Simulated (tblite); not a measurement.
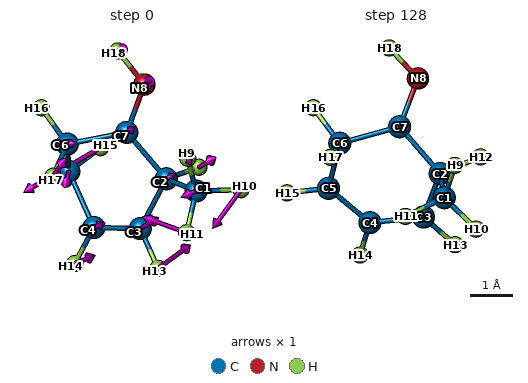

The structure of C₇H₁₀N (multiplicity 2) before (left) and after (right) a relaxation, at one scale. The purple arrows give the displacements, at their true length.

The picture is a ball-and-stick view, seen at a tilt.

All numbers below come from tblite, GFN2-xTB geometry optimisation, gas phase. 

### What changed between the two?

After 128 geometry steps the energy has fallen by 171.2 kJ/mol. The largest move after the best rigid fit is that of H15, 2.32 Å. By element the largest moves are H 2.32 Å, C 0.73 Å, N 0.56 Å. Among the contacts that change: C4–C5 1.518 → 1.375 Å, C5–C6 1.539 → 1.489 Å, C2–H12 1.139 → 1.095 Å, C5–H15 1.121 → 1.078 Å. Bond angles that change, for instance: C4–C5–C6 103.5° → 120.9°, C4–C5–H15 106.3° → 121.1°, C6–C5–H15 104.9° → 118.0°. Among other motions, torsion angles change about C1–C2 by about 50°.

Run time: the GFN2-xTB geometry optimisation behind this (18 atoms in its input) took 0.89 s of wall time on one thread of Arm Neoverse V1, with a peak memory of 0.17 GiB. The host was shared, so the time is rough.
